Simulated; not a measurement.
# Adsorbates on Hf(0001) at a quarter monolayer

Which adsorbates raise and which lower the work function of Hf(0001), and does electronegativity tell?

Set-up. Plane waves with PAW datasets (the program's set soft_2), PBE; unreconstructed slabs of 4 layers at the tabulated experimental lattice constant with the lower two held, one adsorbate in a 2×2 cell relaxed from the site named, 6×6 k-points (12×12 for the clean 1×1 cell), 18 Å of vacuum, dipole correction. The dipole per adsorbate is the change of the cell's dipole; electronegativities are Pauling's.

What came out:

```
     system  starting site  electronegativity, adsorbate less metal  clean (eV)  covered (eV)  change (eV)  dipole per adsorbate (D)
Cs/Hf(0001)            fcc                                    −0.51        4.33          1.53        −2.80                     +2.63
 K/Hf(0001)            fcc                                    −0.48        4.33          1.60        −2.73                     +2.57
Ba/Hf(0001)            fcc                                    −0.41        4.33          1.96        −2.37                     +2.23
Ca/Hf(0001)            fcc                                    −0.30        4.33          2.15        −2.19                     +2.05
Na/Hf(0001)            fcc                                    −0.37        4.33          2.25        −2.08                     +1.96
La/Hf(0001)            fcc                                    −0.20        4.33          2.46        −1.87                     +1.75
 Y/Hf(0001)            fcc                                    −0.08        4.33          2.49        −1.84                     +1.73
Mg/Hf(0001)            fcc                                    +0.01        4.33          3.14        −1.19                     +1.11
 F/Hf(0001)            fcc                                    +2.68        4.33          4.02        −0.31                     +0.29
Br/Hf(0001)            fcc                                    +1.66        4.33          4.06        −0.27                     +0.26
 O/Hf(0001)            fcc                                    +2.14        4.33          4.08        −0.26                     +0.23
Cl/Hf(0001)            fcc                                    +1.86        4.33          4.11        −0.22                     +0.21
 H/Hf(0001)            fcc                                    +0.90        4.33          4.24        −0.09                     +0.08
 N/Hf(0001)            fcc                                    +1.74        4.33          4.40        +0.07                     −0.08
 S/Hf(0001)            fcc                                    +1.28        4.33          4.57        +0.24                     −0.23
 C/Hf(0001)            fcc                                    +1.25        4.33          4.77        +0.43                     −0.42
Si/Hf(0001)            fcc                                    +0.60        4.33          4.92        +0.59                     −0.57
 B/Hf(0001)            fcc                                    +0.74        4.33          4.97        +0.63                     −0.61
```

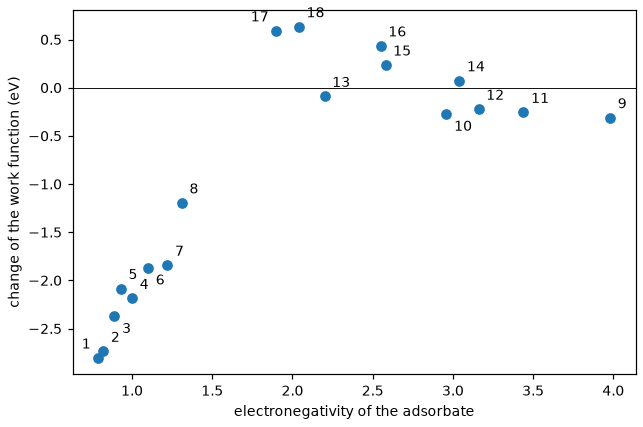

Change of the work function at 0.25 ML.

**Answer.** The change runs from −2.80 eV (Cs/Hf(0001)) to +0.63 eV (B/Hf(0001)); falls of over 0.15 eV: 12, rises: 4, in between: 2. Over all rows it follows the electronegativity of the adsorbate loosely (correlation 0.77); among the 10 adsorbates with an electronegativity over 1.8 alone the correlation is −0.80. Of the 10 adsorbates whose electronegativity passes the metal's by 0.25 or more, 4 raise it by over 0.15 eV; among these the change falls with electronegativity (correlation −0.80). A positive dipole has its positive end outwards. Worked for Cs/Hf(0001): +2.63 D is +0.548 e·Å, one in 35.5 Å², and the Helmholtz step −180.95 V·Å × p/A is −2.80 eV against a change of −2.80 eV; what is left is a shift on the thin slab's other side.

**Limits.** One starting site was run; real layers may sit elsewhere, sink into the surface or rebuild it. Changes under about 0.15 eV are within the error of slabs this thin. The runs are without spin. The table is a selection: not every member that was run is listed.

Measured cost of this study's runs, whether or not they are used above (PBE, cutoff 420 eV), on shared hosts:

| run | formula | atoms | k-mesh | hardware | runs | wall time |
| --- | --- | --- | --- | --- | --- | --- |
| relaxation of atoms | various | 4 to 37 | 4×4×1 to 12×12×1 | 4 threads of Arm Neoverse V1 | 42 | 27 s to 48 min each |
| relaxation of atoms and DOS | various | 17 to 18 | 6×6×1 | 4 threads of Arm Neoverse V1 | 26 | 4 to 35 min each |
| relaxation of atoms | Hf; Hf36O; Hf4O | 4 to 37 | 4×4×1 to 12×12×1 | 4 threads of Arm Neoverse V2 | 3 | 27 s to 29 min each |
| relaxation of atoms and DOS | Hf16O; Hf8O | 17 to 18 | 6×6×1 | 4 threads of Arm Neoverse V2 | 2 | 7 to 12 min each |
| relaxation of atoms | Hf; Hf36C; Hf4C | 4 to 37 | 4×4×1 to 12×12×1 | 8 threads of Arm Neoverse V2 | 3 | 16 s to 19 min each |
| relaxation of atoms and DOS | Hf16C; Hf8C | 17 to 18 | 6×6×1 | 8 threads of Arm Neoverse V2 | 2 | 4.1 to 11 min each |

[Logs are printed without paths, hosts, clocks, repeated set-up lines and the standing remarks that a program may print on its own settings, such as how far it seeks lower states.]
